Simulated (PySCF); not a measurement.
# C2H3S (SMILES C[C]=S): U-rSCAN/dyall-v2z (sfX2C, C-PCM water, max memory mb 1860)

Aim: the energy difference between two shapes of C2H3S at U-rSCAN/dyall-v2z (sfX2C, C-PCM water, max memory mb 1860), from 2 runs. Input form: an ASE script.

Program for the calculation: PySCF 2.14.0.

## 1. The system as given

C2H3S has 6 atoms, charge 0, and is taken as a doublet. As SMILES, `C[C]=S`. The coordinates come from a GFN2-xTB relaxation.

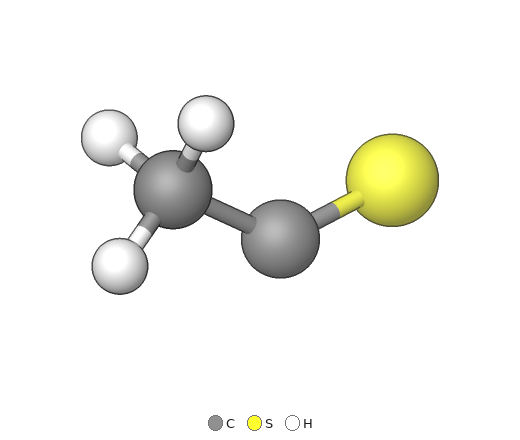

The structure, seen from a chosen angle (carbon grey, sulfur yellow, hydrogen white).

## 2. A single-point energy at U-rSCAN/dyall-v2z (sfX2C, C-PCM water, max memory mb 1860)

Input file start.xyz:

```xyz
6

C     -0.346380     0.309820    -0.233500
C      0.206870    -0.890160     0.383440
S      1.579630    -1.298300     1.037820
H     -1.386870     0.160740    -0.523040
H      0.233690     0.564840    -1.123230
H     -0.286940     1.153060     0.458510
```

Input file input.py:

```python
import pyscf.grad
from pyscf import gto, dft, solvent
from pyscf.pbc.tools.pyscf_ase import PySCF, ase_atoms_to_pyscf
from ase.io import read

atoms = read('start.xyz')

mol = gto.M(
    atom=ase_atoms_to_pyscf(atoms),
    charge=0,
    spin=1,
    max_memory=1860,
    basis='dyall-v2z',
    verbose=3,
)

mf = dft.UKS(mol)
mf.xc = 'rscan'
mf = mf.sfx2c1e()
mf = mf.PCM()
mf.with_solvent.method = 'C-PCM'
mf.with_solvent.eps = 78.3553  # water
atoms.calc = PySCF(method=mf)

e_ev = atoms.get_potential_energy()
print('energy %.6f eV' % e_ev)
```

On the command line:

```sh
$ OMP_NUM_THREADS=1 python input.py
```

Log:

```text
WARN: PCM is an experimental feature. It is still in testing.
Features and APIs may be changed in the future.

WARN: HOMO -0.171467691055821 >= LUMO -0.171467691055865

converged SCF energy = -477.328369739314  <S^2> = 0.75577637  2S+1 = 2.0057681
energy -12988.766527 eV
```

It took 54 s on 1 thread of Intel Xeon Platinum 8375C at 2.90GHz (Ice Lake), shared host; peak memory 0.84 GiB.

## 3. The distorted shape, same level

Input file start.xyz:

```xyz
6

C     -0.375414     0.293107    -0.311625
C      0.129153    -0.971733     0.387366
S      1.620640    -1.271051     0.992816
H     -1.238775     0.061585    -0.576749
H      0.186673     0.671037    -1.161348
H     -0.139848     1.290699     0.398463
```

Input file input.py:

```python
import pyscf.grad
from pyscf import gto, dft, solvent
from pyscf.pbc.tools.pyscf_ase import PySCF, ase_atoms_to_pyscf
from ase.io import read

atoms = read('start.xyz')

mol = gto.M(
    atom=ase_atoms_to_pyscf(atoms),
    spin=1,
    verbose=3,
    charge=0,
    max_memory=1860,
    basis='dyall-v2z',
)

myscf = dft.UKS(mol)
myscf.xc = 'rscan'
myscf = myscf.sfx2c1e()
myscf = myscf.PCM()
myscf.with_solvent.method = 'C-PCM'
myscf.with_solvent.eps = 78.3553  # water
atoms.calc = PySCF(method=myscf)

e_ev = atoms.get_potential_energy()
print('energy %.6f eV' % e_ev)
```

On the command line:

```sh
$ OMP_NUM_THREADS=1 python input.py
```

Log:

```text
WARN: PCM is an experimental feature. It is still in testing.
Features and APIs may be changed in the future.

WARN: HOMO -0.189391840575716 >= LUMO -0.189391840575772

converged SCF energy = -477.283025057253  <S^2> = 0.75607315  2S+1 = 2.006064
energy -12987.532636 eV
```

It took 56 s on 1 thread of Intel Xeon Platinum 8375C at 2.90GHz (Ice Lake), shared host; peak memory 0.84 GiB.

## 4. Summary of results

Level: U-rSCAN/dyall-v2z (sfX2C, C-PCM water, max memory mb 1860).

| quantity | value |
| --- | --- |
| first shape: total energy | -477.32837 Eh |
| first shape: dipole moment | 2.86 D |
| first shape: HOMO energy (highest over α and β) | -4.56 eV |
| first shape: LUMO energy (lowest over α and β) | -2.95 eV |
| first shape: solvent term in the energy | -13.5 kJ/mol |
| first shape: ⟨S²⟩ | 0.756 |
| distorted shape: total energy | -477.28303 Eh |
| distorted shape: dipole moment | 2.98 D |
| distorted shape: HOMO energy (highest over α and β) | -5.18 eV |
| distorted shape: LUMO energy (lowest over α and β) | -3.29 eV |
| distorted shape: solvent term in the energy | -13.9 kJ/mol |
| distorted shape: ⟨S²⟩ | 0.756 |
| energy change with the atoms displaced | 1.234 eV |

**Reading.** With the atoms displaced the energy rises by 1.23 eV (119 kJ/mol). The first shape isn't relaxed at this level, so the change isn't measured from a minimum. Mulliken charges (first shape) run from -0.17 on C2 to +0.10 on H5; they depend strongly on the basis.
